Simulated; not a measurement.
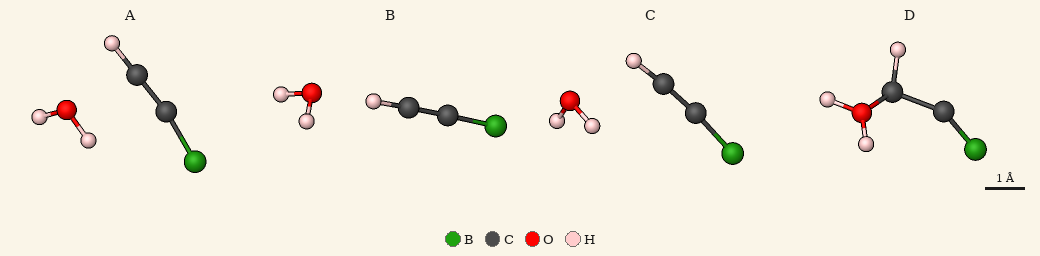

4 geometries from one relaxation of C₂H₃BO, in shuffled order. The picture is a ball-and-stick view, seen at a tilt.



Level of theory: RKS PBE-D4/def2-SVP. (force threshold 0.03 eV/Å; at most 250 steps)

Q: Put them in the order of the run, from the start to the converged end.

A: D, A, C, B. They are steps 0, 6, 15, 25, at +72.1 kcal/mol, +4.76 kcal/mol, +2.76 kcal/mol relative to the last. After 23 accepted moves (25 points after the start) the energy has fallen by 72.1 kcal/mol. Largest force component: 5.5 eV/Å at the start, 0.017 eV/Å at the end. The line search rejected the trial steps at points 10, 21 of the run, counted from 0. The forces were under the threshold at step 22 (counted from 0), but the run went on from there. The B atom moves most after the best rigid fit: 1.52 Å. By element the largest moves are B 1.52 Å, H 1.40 Å, O 1.08 Å, C 1.03 Å. Near-neighbour distances that change, for instance: C–O 1.404 → 3.012 Å, C–C 1.425 → 1.239 Å, B–C 1.409 → 1.528 Å, H–O 0.962 → 0.976 Å. Bonds break, among them: C–O (1.40 → 3.01 Å). Bond angles that change, for instance: C–C–H 103.7° → 179.0°, B–C–C 144.9° → 179.0°, H–O–H 117.3° → 103.3°.

Run time: a run of the calculation behind this (7 atoms in its input) took 26 s on 2 threads of Arm Neoverse V1. Command: `dft run in.yaml --threads 2 --pin off --events-out ev --progress --plain --max-ram 4352MiB`. The host was shared, and the program was a development build.
